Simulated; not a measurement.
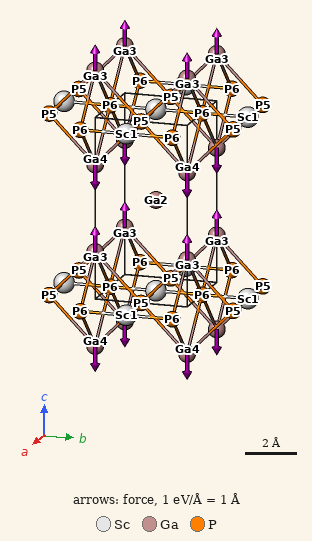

Starting geometry of solid ScGa$_{3}$P$_{2}$ (a generated structure, set up in P4/mmm) (coarse preliminary run) with the computed forces as purple arrows. The picture is a ball-and-stick view of the cell of the calculation, seen slightly off an axis.

The calculation used DFT PBE, scalar-relativistic, plane waves, PAW. (plane-wave cutoff 420 eV; k-point mesh 4 × 4 × 2; occupations gaussian; smearing width 0.1 eV; no spin polarisation; cell and atoms relaxed; force threshold 0.04 eV/Å; at most 70 steps)

### Is this structure relaxed? If not, where do the atoms go?

It isn't relaxed: the largest force vector, on Ga atoms, is 1.09 eV/Å. Measured relative to the changing cell, the final displacements run against the starting forces (cosine between the two patterns −1.00). The largest moves relative to the cell, 0.058 Å, are those of Ga3 and Ga4. Ga3 goes along −c. Sc and P stay in place. Cell: a = b 3.861 → 5.042 Å (+30.6 %), c 7.528 → 5.431 Å (−27.9 %). Volume +23.0 %. Among the contacts that change: Ga3–Ga4 3.901 → 2.698 Å, Sc1–Ga2 3.764 → 2.716 Å, Ga3–Ga4 (another image) 3.628 → 2.734 Å, P5–P6 2.730 → 3.565 Å. New near contacts form: Sc1–Ga2 (3.76 → 2.72 Å). Among the angles between lasting bonds that change: Ga3–P5–Ga4 90.6° → 56.3°, P5–Ga4–P5 89.4° → 123.7°, Ga3–P5–Ga3 89.4° → 123.7°. The space group stays P4/mmm (No. 123). Over 15 accepted moves (17 points after the start) the energy falls by 1815 meV per atom. The largest force component goes from 1.1 to 0.02 eV/Å. Pressure: 36.39 GPa at the start and −0.01 GPa at the end. At 2 points the geometry stayed and the basis and grid were re-selected for the new cell (energy shift of 72.7 meV per atom at most each time). Cost: 33 s on 1 thread of AMD EPYC 9R45 96-Core Processor (Zen 5) (shared host), peak memory 0.49 GiB.

Limits of the set-up: the k-point mesh may be coarse for a cell with partly filled bands.
